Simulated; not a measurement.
**CHBr3: levels of theory**

Aim: for CHBr3, compare levels of theory; the runs are relaxing the atoms, batch in weak fields and harmonic vibrations.

Computed with an electronic-structure code (Hartree-Fock, Gaussian basis def2-SVP, and further levels as typed in the inputs, unless a step's input says otherwise).

### 1 Starting point

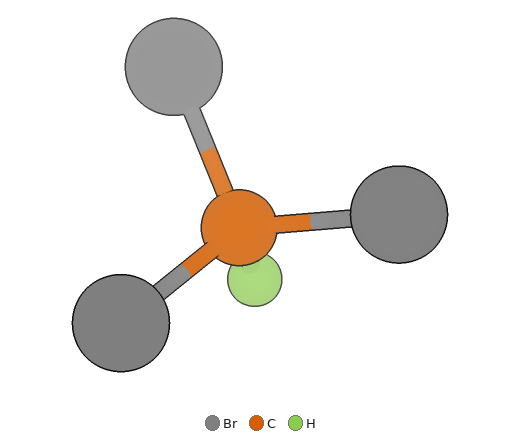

Start, viewed from a chosen angle; bromine grey, carbon orange, hydrogen green.

Coordinates:

```xyz
5

Br   -1.2095   -1.4094   -0.4643
C    -0.0040    0.0016    0.1151
Br   -0.5865    1.7564   -0.4855
Br    1.8420   -0.3650   -0.3723
H    -0.0420    0.0163    1.2070
```

### 2 Relaxing the atoms: CHBr3

input.yaml reads:

```yaml
relax:
  f_tol: 0.001
  max_steps: 200
crystal:
  periodic: [false, false, false]
  atoms:
    - { symbol: Br, position_ang: [-1.20949, -1.40935, -0.46433] }
    - { symbol: C, position_ang: [-0.004, 0.00156, 0.11508] }
    - { symbol: Br, position_ang: [-0.5865, 1.75643, -0.48548] }
    - { symbol: Br, position_ang: [1.84199, -0.36497, -0.37228] }
    - { symbol: H, position_ang: [-0.042, 0.01633, 1.20701] }
basis:
  gaussian: { orbitals: def2-SVP }
hamiltonian:
  xc: hf
```

The run is started by

```bash
dft run input.yaml --threads 4 --pin off --max-ram 14336MiB --backend cpu --events-out ev --progress --plain --runs-dir out
```

What it wrote (excerpt; [...] marks lines left out):

```text
Warning: RAYON_NUM_THREADS=4 ignored (pool sized by the plan → 4); use --threads N
[...]
Functional definition: HF
[...]
1206 factors; integrals over basis functions are off by at most 5.0e-4 eV
[...]
mean field -211015.84057245 eV, -7754.6891093638 hartree, gradient 1.3e-5 eV, S^2 0.000000; 0 other end points of the search recorded, 0 dependent functions left out
[...]
reference -211015.84057245 eV, -7754.6891093638 hartree; 56, 56 occupied and 59, 59 virtual orbitals, 1206 factors
relax step   1: F+E_penalty+E_count = -211015.84057245 eV  Δ(F+E_penalty+E_count) = +0.000e0 eV  max|allowed force component| = 5.239e-1 eV/Å  Δτ_max = 0.0000 Å  (37 SCF iters, accepted)
[...]
mean field -211015.85816346 eV, -7754.6897558213 hartree, gradient 1.3e-5 eV, S^2 0.000000; 1 other end points of the search recorded, 0 dependent functions left out
[...]
reference -211015.85816346 eV, -7754.6897558213 hartree; 56, 56 occupied and 59, 59 virtual orbitals, 1206 factors
Total energy: -211015.85816346 eV, -7754.6897558213 hartree
Atom 0 at    -1.195408    -1.393190    -0.463595 Å, force     0.000009     0.000011     0.000002 eV/Å
Atom 1 at    -0.004216     0.001639     0.121208 Å, force    -0.000002    -0.000005    -0.000050 eV/Å
Atom 2 at    -0.579590     1.736154    -0.484503 Å, force     0.000005    -0.000011     0.000002 eV/Å
Atom 3 at     1.820953    -0.360832    -0.372606 Å, force    -0.000012     0.000004     0.000001 eV/Å
Atom 4 at    -0.041738     0.016229     1.199495 Å, force    -0.000000     0.000002     0.000045 eV/Å
Dipole moment:    -0.007510     0.002920     0.215844 e Å
```

Run time: 5.1 s. Hardware: 4 threads of Intel Xeon 6975P-C (Granite Rapids), shared host; peak memory 0.34 GiB.

Step by step:

```csv
step,E - E(step 1) (eV),largest force component (eV/Å)
1,0.0000,0.5239
2,-0.0158,0.1119
3,-0.0176,0.0195
4,-0.0176,0.0014
5,-0.0176,0.0001
```

Step 1 is the start.

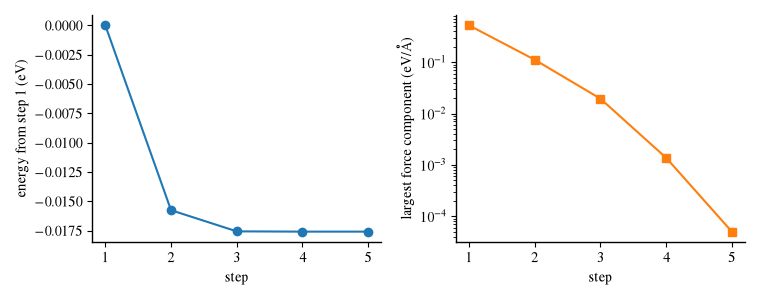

Energy and largest force along the relaxation.

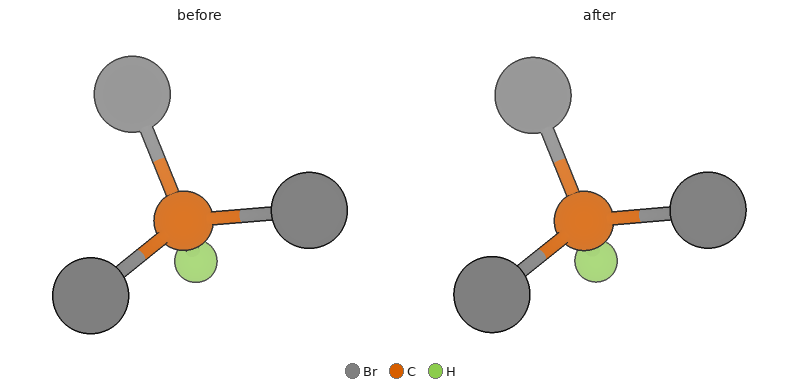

Before and after, at one scale. The change is too small to see at this scale.

Before: Bond lengths: Br1–C2 1.944 Å, C2–Br3 1.944 Å, C2–Br4 1.944 Å, C2–H5 1.093 Å. Angles: Br1–C2–Br3 112.2°, Br1–C2–Br4 112.2°, Br1–C2–H5 106.6°, Br3–C2–Br4 112.2°, Br3–C2–H5 106.6°, Br4–C2–H5 106.6°.

After: Bond lengths: Br1–C2 1.925 Å, C2–Br3 1.925 Å, C2–Br4 1.925 Å, C2–H5 1.079 Å. Angles: Br1–C2–Br3 111.9°, Br1–C2–Br4 111.9°, Br1–C2–H5 107.0°, Br3–C2–Br4 111.9°, Br3–C2–H5 107.0°, Br4–C2–H5 107.0°.

### 3 Batch in weak fields

It takes final geometries of earlier steps.

input.yaml reads:

```yaml
hamiltonian:
  xc: hf
batch:
  members: [f0p.yaml, f0m.yaml, f1p.yaml, f1m.yaml, f2p.yaml, f2m.yaml]
output:
  forces: true
scf:
  lower_state_search: "off"
# f0m.yaml, one of 6 members:
crystal:
  periodic: [false, false, false]
  atoms:
    - { symbol: Br, position_ang: [-1.19540825, -1.39319044, -0.46359504] }
    - { symbol: C, position_ang: [-0.00421639, 0.00163914, 0.12120849] }
    - { symbol: Br, position_ang: [-0.57958956, 1.73615434, -0.48450299] }
    - { symbol: Br, position_ang: [1.82095267, -0.36083169, -0.37260586] }
    - { symbol: H, position_ang: [-0.04173847, 0.01622865, 1.1994954] }
basis:
  gaussian:
    orbitals: def2-SVP
    point_charges:
      - { charge: 2.500062, position_ang: [60.0, 0.0, 0.0] }
      - { charge: -2.500062, position_ang: [-60.0, 0.0, 0.0] }
```

The run is started by

```bash
dft run input.yaml --threads 4 --pin off --max-ram 14336MiB --backend cpu --events-out ev --progress --plain --runs-dir out
```

What it wrote (excerpt; [...] marks lines left out):

```text
Warning: RAYON_NUM_THREADS=4 ignored (pool sized by the plan → 4); use --threads N
[...]
Functional definition: HF
[...]
Member 3: Total energy: -211015.85796189 eV, -7754.6897484137 hartree
Member 3: Atom 0 at    -1.195408    -1.393190    -0.463595 Å, force     0.004025     0.007194     0.001304 eV/Å
Member 3: Atom 1 at    -0.004216     0.001639     0.121208 Å, force    -0.000005    -0.022311     0.000172 eV/Å
[...]
Member 5: Atom 2 at    -0.579590     1.736154    -0.484503 Å, force     0.000299    -0.000724     0.001031 eV/Å
Member 5: Atom 3 at     1.820953    -0.360832    -0.372606 Å, force    -0.000185     0.000023     0.000920 eV/Å
Member 5: Atom 4 at    -0.041738     0.016229     1.199495 Å, force     0.000144    -0.000062    -0.001460 eV/Å
Member 5: Dipole moment:    -0.007702     0.002994     0.208173 e Å
Member 5: Checks for a lower state left out: stability, starts, cluster_reference, orbital_swaps, neighbouring_geometries, increment
```

It took 4.8 s on 4 threads of Intel Xeon 6975P-C (Granite Rapids), shared host; peak memory 0.97 GiB.

### 4 Harmonic vibrations

It takes the final geometry of step 3.

input.yaml reads:

```yaml
crystal:
  periodic: [false, false, false]
  atoms:
    - { symbol: Br, position_ang: [-1.19540825, -1.39319044, -0.46359504] }
    - { symbol: C, position_ang: [-0.00421639, 0.00163914, 0.12120849] }
    - { symbol: Br, position_ang: [-0.57958956, 1.73615434, -0.48450299] }
    - { symbol: Br, position_ang: [1.82095267, -0.36083169, -0.37260586] }
    - { symbol: H, position_ang: [-0.04173847, 0.01622865, 1.1994954] }
basis:
  gaussian: { orbitals: def2-SVP }
hamiltonian:
  xc: hf
phonons: {}
```

The run is started by

```bash
dft run input.yaml --threads 4 --pin off --max-ram 14336MiB --backend cpu --events-out ev --progress --plain --runs-dir out
```

What it wrote (excerpt; [...] marks lines left out):

```text
Warning: RAYON_NUM_THREADS=4 ignored (pool sized by the plan → 4); use --threads N
[...]
Functional definition: HF
[...]
1206 factors; integrals over basis functions are off by at most 4.8e-4 eV
[...]
mean field -211015.85816264 eV, -7754.6897557910 hartree, gradient 1.8e-5 eV, S^2 0.000000; 0 other end points of the search recorded, 0 dependent functions left out
[...]
Atom 1 at    -0.004216     0.001639     0.121208 Å, force    -0.000002    -0.000005    -0.000050 eV/Å
Atom 2 at    -0.579590     1.736154    -0.484503 Å, force     0.000004    -0.000009     0.000003 eV/Å
Atom 3 at     1.820953    -0.360832    -0.372606 Å, force    -0.000010     0.000003     0.000002 eV/Å
Atom 4 at    -0.041738     0.016229     1.199495 Å, force    -0.000000     0.000002     0.000043 eV/Å
Dipole moment:    -0.007510     0.002920     0.215844 e Å
Vibrations: 167.98 167.98 241.45 573.95 740.21 740.21 1284.27 1284.31 3384.87 cm⁻¹, zero-point energy 0.532217 eV
```

It took 12 s on 4 threads of Intel Xeon 6975P-C (Granite Rapids), shared host; peak memory 0.33 GiB.

Harmonic frequencies from the force constants, with rigid motions projected out (i: imaginary):

```tsv
mode	cm⁻¹	IR (km/mol)
1	169	0.0
2	169	0.0
3	243	0.0
4	575	1.6
5	741	82.8
6	741	82.8
7	1284	36.7
8	1284	36.6
9	3385	4.4
```

### 5 Relaxing the atoms: PBE, Gaussian basis def2-SVP

input.yaml reads:

```yaml
relax:
  f_tol: 0.001
  max_steps: 200
crystal:
  periodic: [false, false, false]
  atoms:
    - { symbol: Br, position_ang: [-1.20949, -1.40935, -0.46433] }
    - { symbol: C, position_ang: [-0.004, 0.00156, 0.11508] }
    - { symbol: Br, position_ang: [-0.5865, 1.75643, -0.48548] }
    - { symbol: Br, position_ang: [1.84199, -0.36497, -0.37228] }
    - { symbol: H, position_ang: [-0.042, 0.01633, 1.20701] }
basis:
  gaussian: { orbitals: def2-SVP }
hamiltonian:
  xc: pbe
```

The run is started by

```bash
dft run input.yaml --threads 4 --pin off --max-ram 14336MiB --backend cpu --events-out ev --progress --plain --runs-dir out
```

What it wrote (excerpt; [...] marks lines left out):

```text
Warning: RAYON_NUM_THREADS=4 ignored (pool sized by the plan → 4); use --threads N
[...]
Functional definition: PBE
[...]
1251 factors; their error is unknown
[...]
mean field -211132.79063074 eV, -7758.9869447342 hartree, gradient 4.5e-5 eV, S^2 0.000000; 0 other end points of the search recorded, 0 dependent functions left out
[...]
reference -211132.79066033 eV, -7758.9869458216 hartree; 56, 56 occupied and 59, 59 virtual orbitals, 1251 factors
[...]
Atom 0 at    -1.209450    -1.409601    -0.469881 Å, force     0.000111     0.000131     0.000088 eV/Å
Atom 1 at    -0.004139     0.001612     0.119048 Å, force    -0.000012    -0.000033    -0.000358 eV/Å
Atom 2 at    -0.586394     1.756584    -0.491031 Å, force     0.000061    -0.000153     0.000090 eV/Å
Atom 3 at     1.842422    -0.365100    -0.377816 Å, force    -0.000165     0.000044     0.000079 eV/Å
Atom 4 at    -0.042438     0.016505     1.219680 Å, force     0.000005     0.000011     0.000101 eV/Å
Dipole moment:    -0.006338     0.002466     0.182194 e Å
```

Run time: 2.5 s. Hardware: 4 threads of Intel Xeon 6975P-C (Granite Rapids), shared host; peak memory 0.19 GiB.

The steps of the relaxation:

```csv
step,E - E(step 1) (eV),largest force component (eV/Å)
1,0.0000,0.2949
2,-0.0017,0.0863
3,-0.0018,0.0065
4,-0.0018,0.0004
```

Step 1 is the start.

Before: Bond lengths: Br1–C2 1.944 Å, C2–Br3 1.944 Å, C2–Br4 1.944 Å, C2–H5 1.093 Å. Angles: Br1–C2–Br3 112.2°, Br1–C2–Br4 112.2°, Br1–C2–H5 106.6°, Br3–C2–Br4 112.2°, Br3–C2–H5 106.6°, Br4–C2–H5 106.6°.

After: Bond lengths: Br1–C2 1.947 Å, C2–Br3 1.947 Å, C2–Br4 1.947 Å, C2–H5 1.101 Å. Angles: Br1–C2–Br3 111.9°, Br1–C2–Br4 111.9°, Br1–C2–H5 106.9°, Br3–C2–Br4 111.9°, Br3–C2–H5 106.9°, Br4–C2–H5 106.9°.

### 6 Batch in weak fields

It takes final geometries of earlier steps.

input.yaml reads:

```yaml
hamiltonian:
  xc: pbe
batch:
  members: [f0p.yaml, f0m.yaml, f1p.yaml, f1m.yaml, f2p.yaml, f2m.yaml]
output:
  forces: true
scf:
  lower_state_search: "off"
# f0m.yaml, one of 6 members:
crystal:
  periodic: [false, false, false]
  atoms:
    - { symbol: Br, position_ang: [-1.20945044, -1.40960092, -0.46988098] }
    - { symbol: C, position_ang: [-0.00413928, 0.00161236, 0.11904771] }
    - { symbol: Br, position_ang: [-0.58639405, 1.75658411, -0.49103083] }
    - { symbol: Br, position_ang: [1.84242151, -0.36510034, -0.37781556] }
    - { symbol: H, position_ang: [-0.04243774, 0.01650479, 1.21967966] }
basis:
  gaussian:
    orbitals: def2-SVP
    point_charges:
      - { charge: 2.500062, position_ang: [60.0, 0.0, 0.0] }
      - { charge: -2.500062, position_ang: [-60.0, 0.0, 0.0] }
```

The run is started by

```bash
dft run input.yaml --threads 4 --pin off --max-ram 14336MiB --backend cpu --events-out ev --progress --plain --runs-dir out
```

What it wrote (excerpt; [...] marks lines left out):

```text
Warning: RAYON_NUM_THREADS=4 ignored (pool sized by the plan → 4); use --threads N
[...]
Functional definition: PBE
[...]
Member 0: Total energy: -211132.79252850 eV, -7758.9870144757 hartree
Member 0: Atom 0 at    -1.209450    -1.409601    -0.469881 Å, force    -0.007155    -0.005743    -0.001974 eV/Å
Member 0: Atom 1 at    -0.004139     0.001612     0.119048 Å, force     0.026068    -0.000005     0.000545 eV/Å
[...]
Member 5: Atom 2 at    -0.586394     1.756584    -0.491031 Å, force     0.000393    -0.000973     0.000681 eV/Å
Member 5: Atom 3 at     1.842422    -0.365100    -0.377816 Å, force    -0.000226     0.000042     0.000480 eV/Å
Member 5: Atom 4 at    -0.042438     0.016505     1.219680 Å, force     0.000121    -0.000038    -0.001180 eV/Å
Member 5: Dipole moment:    -0.006560     0.002552     0.174212 e Å
Member 5: Checks for a lower state left out: stability, starts, cluster_reference, orbital_swaps, neighbouring_geometries, increment
```

Wall time 2.5 s (4 threads of Intel Xeon 6975P-C (Granite Rapids), shared host); peak memory 0.42 GiB.

### 7 Harmonic vibrations

It takes the final geometry of step 6.

input.yaml reads:

```yaml
crystal:
  periodic: [false, false, false]
  atoms:
    - { symbol: Br, position_ang: [-1.20945044, -1.40960092, -0.46988098] }
    - { symbol: C, position_ang: [-0.00413928, 0.00161236, 0.11904771] }
    - { symbol: Br, position_ang: [-0.58639405, 1.75658411, -0.49103083] }
    - { symbol: Br, position_ang: [1.84242151, -0.36510034, -0.37781556] }
    - { symbol: H, position_ang: [-0.04243774, 0.01650479, 1.21967966] }
basis:
  gaussian: { orbitals: def2-SVP }
hamiltonian:
  xc: pbe
phonons: {}
```

The run is started by

```bash
dft run input.yaml --threads 4 --pin off --max-ram 14336MiB --backend cpu --events-out ev --progress --plain --runs-dir out
```

What it wrote (excerpt; [...] marks lines left out):

```text
Warning: RAYON_NUM_THREADS=4 ignored (pool sized by the plan → 4); use --threads N
[...]
Functional definition: PBE
[...]
1251 factors; their error is unknown
[...]
mean field -211132.79246374 eV, -7758.9870120957 hartree, gradient 4.5e-5 eV, S^2 0.000000; 0 other end points of the search recorded, 0 dependent functions left out
[...]
reference -211132.79249335 eV, -7758.9870131839 hartree; 56, 56 occupied and 59, 59 virtual orbitals, 1251 factors
[...]
Atom 1 at    -0.004139     0.001612     0.119048 Å, force    -0.000013    -0.000034    -0.000357 eV/Å
Atom 2 at    -0.586394     1.756584    -0.491031 Å, force     0.000061    -0.000151     0.000089 eV/Å
Atom 3 at     1.842422    -0.365100    -0.377816 Å, force    -0.000162     0.000044     0.000079 eV/Å
Atom 4 at    -0.042438     0.016505     1.219680 Å, force     0.000005     0.000011     0.000102 eV/Å
Dipole moment:    -0.006339     0.002466     0.182195 e Å
Vibrations: 146.81 146.82 216.93 525.05 615.99 616.13 1105.23 1105.31 3114.60 cm⁻¹, zero-point energy 0.470698 eV
```

It took 6.9 s on 4 threads of Intel Xeon 6975P-C (Granite Rapids), shared host; peak memory 0.19 GiB.

Harmonic frequencies from the force constants, with rigid motions projected out (i: imaginary):

```tsv
mode	cm⁻¹	IR (km/mol)
1	148	0.0
2	148	0.0
3	218	0.0
4	526	0.5
5	617	128.2
6	617	128.2
7	1105	28.3
8	1105	28.3
9	3115	3.8
```

### 8 Relaxing the atoms: LDA, Gaussian basis def2-TZVPP

input.yaml reads:

```yaml
relax:
  f_tol: 0.001
  max_steps: 200
crystal:
  periodic: [false, false, false]
  atoms:
    - { symbol: Br, position_ang: [-1.20949, -1.40935, -0.46433] }
    - { symbol: C, position_ang: [-0.004, 0.00156, 0.11508] }
    - { symbol: Br, position_ang: [-0.5865, 1.75643, -0.48548] }
    - { symbol: Br, position_ang: [1.84199, -0.36497, -0.37228] }
    - { symbol: H, position_ang: [-0.042, 0.01633, 1.20701] }
basis:
  gaussian: { orbitals: def2-TZVPP }
hamiltonian:
  xc: lda
```

The run is started by

```bash
dft run input.yaml --threads 4 --pin off --max-ram 14336MiB --backend cpu --events-out ev --progress --plain --runs-dir out
```

What it wrote (excerpt; [...] marks lines left out):

```text
Warning: RAYON_NUM_THREADS=4 ignored (pool sized by the plan → 4); use --threads N
[...]
Functional definition: SPW92
[...]
1367 factors; their error is unknown
[...]
mean field -210892.38025245 eV, -7750.1520262880 hartree, gradient 4.4e-5 eV, S^2 0.000000; 0 other end points of the search recorded, 0 dependent functions left out
[...]
reference -210892.38028388 eV, -7750.1520274431 hartree; 56, 56 occupied and 133, 133 virtual orbitals, 1367 factors
[...]
Atom 0 at    -1.187660    -1.384543    -0.467773 Å, force    -0.000001    -0.000002    -0.000010 eV/Å
Atom 1 at    -0.004194     0.001630     0.120540 Å, force     0.000009    -0.000009    -0.000372 eV/Å
Atom 2 at    -0.575708     1.725163    -0.488547 Å, force    -0.000004     0.000009    -0.000012 eV/Å
Atom 3 at     1.809772    -0.358665    -0.377351 Å, force     0.000010    -0.000003    -0.000012 eV/Å
Atom 4 at    -0.042210     0.016416     1.213131 Å, force    -0.000014     0.000005     0.000406 eV/Å
Dipole moment:    -0.006328     0.002460     0.181860 e Å
```

It took 5 s on 4 threads of Intel Xeon 6975P-C (Granite Rapids), shared host; peak memory 0.3 GiB.

Relaxation path:

```
step  E - E(step 1) (eV)  largest force component (eV/Å)
   1              0.0000                          0.5768
   2             -0.0259                          0.2559
   3             -0.0282                          0.0332
   4             -0.0282                          0.0018
   5             -0.0282                          0.0004
```

Step 1 is the start.

Before: Bond lengths: Br1–C2 1.944 Å, C2–Br3 1.944 Å, C2–Br4 1.944 Å, C2–H5 1.093 Å. Angles: Br1–C2–Br3 112.2°, Br1–C2–Br4 112.2°, Br1–C2–H5 106.6°, Br3–C2–Br4 112.2°, Br3–C2–H5 106.6°, Br4–C2–H5 106.6°.

After: Bond lengths: Br1–C2 1.915 Å, C2–Br3 1.915 Å, C2–Br4 1.915 Å, C2–H5 1.093 Å. Angles: Br1–C2–Br3 111.7°, Br1–C2–Br4 111.7°, Br1–C2–H5 107.2°, Br3–C2–Br4 111.7°, Br3–C2–H5 107.2°, Br4–C2–H5 107.2°.

### 9 Batch in weak fields

It takes final geometries of earlier steps.

input.yaml reads:

```yaml
hamiltonian:
  xc: lda
batch:
  members: [f0p.yaml, f0m.yaml, f1p.yaml, f1m.yaml, f2p.yaml, f2m.yaml]
output:
  forces: true
scf:
  lower_state_search: "off"
# f0m.yaml, one of 6 members:
crystal:
  periodic: [false, false, false]
  atoms:
    - { symbol: Br, position_ang: [-1.18766005, -1.38454347, -0.46777317] }
    - { symbol: C, position_ang: [-0.0041937, 0.00162952, 0.12053985] }
    - { symbol: Br, position_ang: [-0.57570815, 1.72516308, -0.48854659] }
    - { symbol: Br, position_ang: [1.80977189, -0.35866536, -0.3773514] }
    - { symbol: H, position_ang: [-0.04220999, 0.01641623, 1.21313132] }
basis:
  gaussian:
    orbitals: def2-TZVPP
    point_charges:
      - { charge: 2.500062, position_ang: [60.0, 0.0, 0.0] }
      - { charge: -2.500062, position_ang: [-60.0, 0.0, 0.0] }
```

The run is started by

```bash
dft run input.yaml --threads 4 --pin off --max-ram 14336MiB --backend cpu --events-out ev --progress --plain --runs-dir out
```

What it wrote (excerpt; [...] marks lines left out):

```text
Warning: RAYON_NUM_THREADS=4 ignored (pool sized by the plan → 4); use --threads N
[...]
Functional definition: SPW92
[...]
Member 1: Total energy: -210892.40880105 eV, -7750.1530754299 hartree
Member 1: Atom 0 at    -1.187660    -1.384543    -0.467773 Å, force     0.006855     0.005691     0.001998 eV/Å
Member 1: Atom 1 at    -0.004194     0.001630     0.120540 Å, force    -0.024843     0.000000    -0.001252 eV/Å
[...]
Member 4: Atom 2 at    -0.575708     1.725163    -0.488547 Å, force    -0.000278     0.000678    -0.000458 eV/Å
Member 4: Atom 3 at     1.809772    -0.358665    -0.377351 Å, force    -0.000066     0.000021    -0.000263 eV/Å
Member 4: Atom 4 at    -0.042210     0.016416     1.213131 Å, force    -0.000126     0.000044     0.002285 eV/Å
Member 4: Dipole moment:    -0.006103     0.002372     0.192460 e Å
Member 4: Checks for a lower state left out: stability, starts, cluster_reference, orbital_swaps, neighbouring_geometries, increment
```

It took 4.2 s on 4 threads of Intel Xeon 6975P-C (Granite Rapids), shared host; peak memory 0.81 GiB.

### 10 Harmonic vibrations

It takes the final geometry of step 9.

input.yaml reads:

```yaml
crystal:
  periodic: [false, false, false]
  atoms:
    - { symbol: Br, position_ang: [-1.18766005, -1.38454347, -0.46777317] }
    - { symbol: C, position_ang: [-0.0041937, 0.00162952, 0.12053985] }
    - { symbol: Br, position_ang: [-0.57570815, 1.72516308, -0.48854659] }
    - { symbol: Br, position_ang: [1.80977189, -0.35866536, -0.3773514] }
    - { symbol: H, position_ang: [-0.04220999, 0.01641623, 1.21313132] }
basis:
  gaussian: { orbitals: def2-TZVPP }
hamiltonian:
  xc: lda
phonons: {}
```

The run is started by

```bash
dft run input.yaml --threads 4 --pin off --max-ram 14336MiB --backend cpu --events-out ev --progress --plain --runs-dir out
```

What it wrote (excerpt; [...] marks lines left out):

```text
Warning: RAYON_NUM_THREADS=4 ignored (pool sized by the plan → 4); use --threads N
[...]
Functional definition: SPW92
[...]
1367 factors; their error is unknown
[...]
mean field -210892.40848931 eV, -7750.1530639733 hartree, gradient 3.9e-5 eV, S^2 0.000000; 0 other end points of the search recorded, 0 dependent functions left out
[...]
reference -210892.40852050 eV, -7750.1530651197 hartree; 56, 56 occupied and 133, 133 virtual orbitals, 1367 factors
[...]
Atom 1 at    -0.004194     0.001630     0.120540 Å, force     0.000009    -0.000010    -0.000372 eV/Å
Atom 2 at    -0.575708     1.725163    -0.488547 Å, force    -0.000005     0.000010    -0.000013 eV/Å
Atom 3 at     1.809772    -0.358665    -0.377351 Å, force     0.000011    -0.000004    -0.000012 eV/Å
Atom 4 at    -0.042210     0.016416     1.213131 Å, force    -0.000015     0.000005     0.000407 eV/Å
Dipole moment:    -0.006329     0.002459     0.181861 e Å
Vibrations: 148.31 148.34 222.24 541.46 650.30 650.36 1103.14 1103.17 3089.82 cm⁻¹, zero-point energy 0.474682 eV
```

Run time: 12 s. Hardware: 4 threads of Intel Xeon 6975P-C (Granite Rapids), shared host; peak memory 0.3 GiB.

Harmonic frequencies from the force constants, with rigid motions projected out (i: imaginary):

```tsv
mode	cm⁻¹	IR (km/mol)
1	149	0.0
2	149	0.0
3	224	0.0
4	542	0.2
5	651	117.8
6	651	117.8
7	1103	22.9
8	1103	22.9
9	3090	8.2
```

(Continued in part 2 of 2.)
